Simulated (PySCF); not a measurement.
# C$_{3}$H$_{3}$O$_{3}$, doublet, SMILES `CC(=O)O[C]=O`: electronic structure

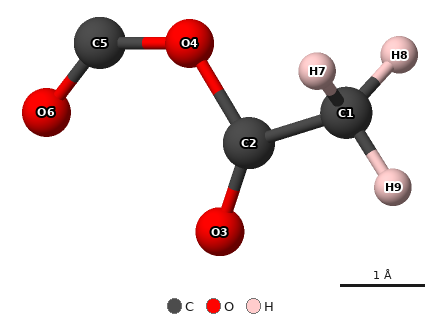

The molecule, with its atoms numbered as below. No frequency check shows the geometry to be a minimum.

Coordinates in Å:

```
C1       2.1247    0.3540    0.0001
C2       0.7512   -0.2222    0.0000
O3       0.4126   -1.3550   -0.0001
O4      -0.1906    0.8541   -0.0000
C5      -1.4816    0.6674   -0.0001
O6      -2.1880   -0.2883    0.0001
H7       2.2518    0.9811    0.8799
H8       2.2513    0.9837   -0.8783
H9       2.8594   -0.4460   -0.0014
```

## 1. Bonding charge

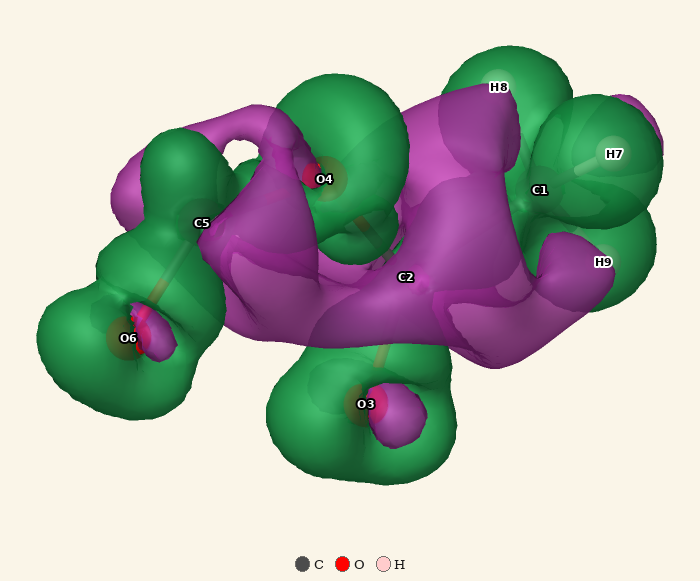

Deformation density (molecule less spherical, spin-averaged free atoms at the same positions), surfaces at ±0.06 e/Å³; green: gain, purple: loss.

Method: TPSSh/def2-SVPD; geometry: GFN2-xTB; program: PySCF. The stability of the open-shell solution wasn't checked. GFN2-xTB doesn't know the spin state, so this open-shell geometry is rough.

**How much density has each bond gained at its critical point, relative to the free atoms?**

C1–H9: +0.70 e/Å³ at the bond critical point (bond length 1.09 Å). C2–O3: +0.70 e/Å³ at the bond critical point (bond length 1.18 Å). C1–H7 and C1–H8: +0.67 e/Å³ at the bond critical point (bond length 1.09 Å). C5–O6: +0.62 e/Å³ at the bond critical point (bond length 1.19 Å). C1–C2: +0.51 e/Å³ at the bond critical point (bond length 1.49 Å). O4–C5: +0.25 e/Å³ at the bond critical point (bond length 1.30 Å). C2–O4: +0.11 e/Å³ at the bond critical point (bond length 1.43 Å); up to 0.6 Å beside the axis the gain reaches +0.29 e/Å³. In all, 2.0 electrons gather in the regions of gain relative to the promolecule. A small or negative value marks a very polar bond, one between electron-rich atoms, whose free-atom densities already overlap strongly, a long bond to a heavier atom, or a closed-shell contact such as a hydrogen bond.

## 2. Bond critical points

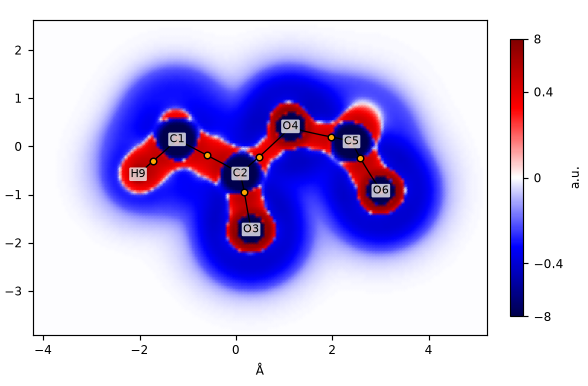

Negative Laplacian of the density (−∇²ρ) in the plane of C1, C2, O3, O4, C5, O6 and H9 (red positive, blue negative, colour scale in a.u., logarithmic beyond ±0.04), with bond paths and bond critical points (dots).

**At which bond critical points in this plane is charge locally concentrated, and at which depleted?**

Concentrated (∇²ρ < 0): O4–C5 (−0.02 a.u.); C1–H9 (−1.06 a.u.); C1–C2 (−0.66 a.u.); C2–O4 (−0.45 a.u.). Depleted (∇²ρ > 0): C2–O3 (+0.52 a.u., H = −0.779); C5–O6 (+0.67 a.u., H = −0.733). A positive Laplacian with clearly negative H marks a strongly polar covalent bond, whose critical point lies close to the core of the less electronegative atom.

**Where along C5–O6 does the critical point lie?**

0.39 Å from C5 and 0.80 Å from O6.

## 3. Local ionisation energy

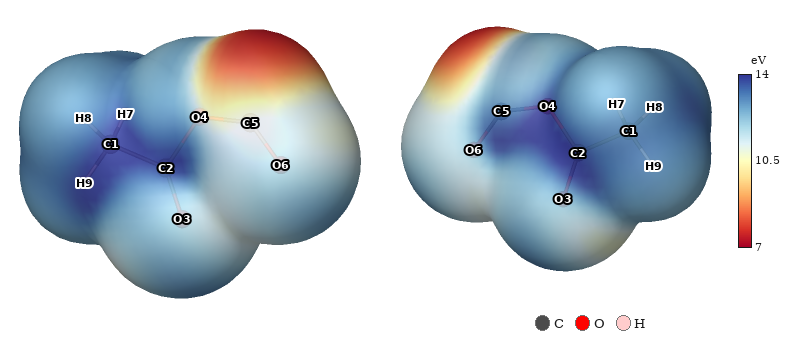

Average local ionisation energy on the surface of electron density 0.001 a.u. (back view left, front view right).

**Where are the most loosely bound electrons on this surface?**

The lowest value is 7.4 eV, 2.1 Å from C5. Further minima include 10.7 eV, 1.8 Å from O3; 10.9 eV, 1.8 Å from O6; 11.1 eV, near O6 (1.83 Å) and O3 (2.03 Å), and at like points elsewhere. For comparison, the highest occupied orbital lies at −5.8 eV.

**What volume does the surface enclose, and what is the dipole moment?**

About 100 Å³; the dipole moment is 4.3 D.

## 4. Spin density

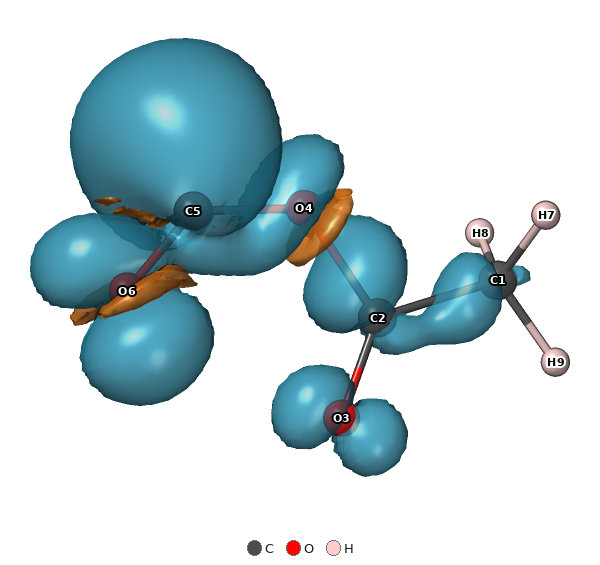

Spin density ρα − ρβ at ±0.01 e/Å³ (light blue: excess α, orange: excess β).

**Where is the unpaired spin?**

Hirshfeld spin populations: C5 +0.60, O6 +0.24 and O4 +0.09. ⟨S²⟩ = 0.75, as for a pure state. The picture also shows regions of β spin from spin polarisation; the Hirshfeld sums, whose atoms overlap, net them against the α spin of neighbours.

## 5. In an electric field

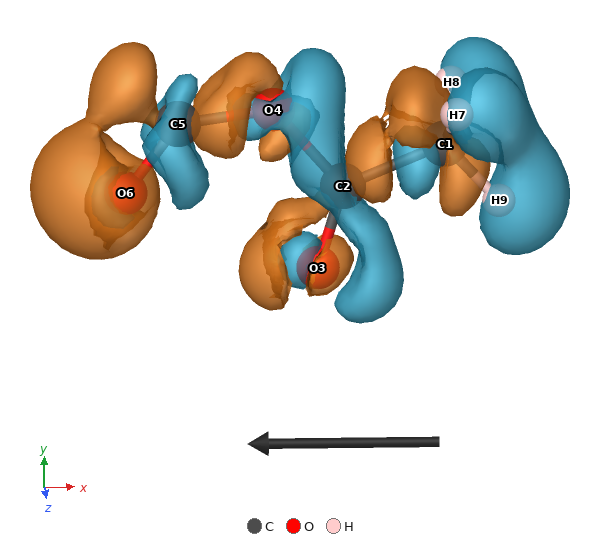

Change of the electron density in a uniform field of 0.21 V/Å along −x (arrow), surfaces at ±0.0015 e/Å³ (light blue: gain, orange: loss).

The field was applied in both directions; the picture shows the one opposite to the script's first.

**How large is the response?**

The induced dipole is 0.62 D (along the field); α along this axis, from the fields in both directions, is 61 bohr³ (9.0 Å³).

## 6. Removing or adding an electron

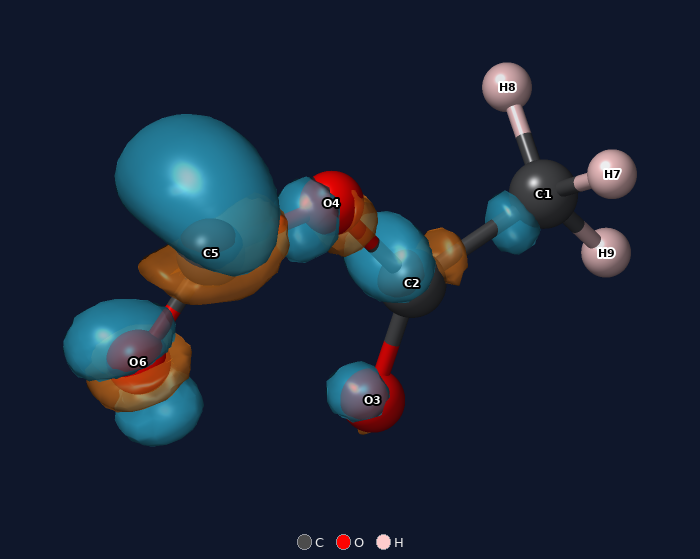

Fukui function f⁺ = ρ(N+1) − ρ(N) at fixed geometry, surfaces at ±0.05 e/Å³ (light blue positive, orange negative).

Computed with PySCF, TPSSh/def2-SVPD, geometry: GFN2-xTB. GFN2-xTB doesn't know the spin state, so this open-shell geometry is rough.

**On which atoms does the density change most on addition of an electron?**

f⁺ (Hirshfeld-condensed) is largest on C5 (0.40); the vertical electron affinity is 0.14 eV (to the singlet anion, which needn't be its lowest state; the anion's highest orbital has positive energy, so this value and f⁺ depend on the basis). Condensed values hint at sites of nucleophilic attack but needn't mark the atom that reacts. Orbital relaxation makes it negative in places (0.17 e in all).

Timing: 3 timed runs behind this (inputs of 9 atoms) took 38 to 89 s of wall time each, on one thread of Intel Xeon 6975P-C (Granite Rapids). The hosts were shared with other jobs.
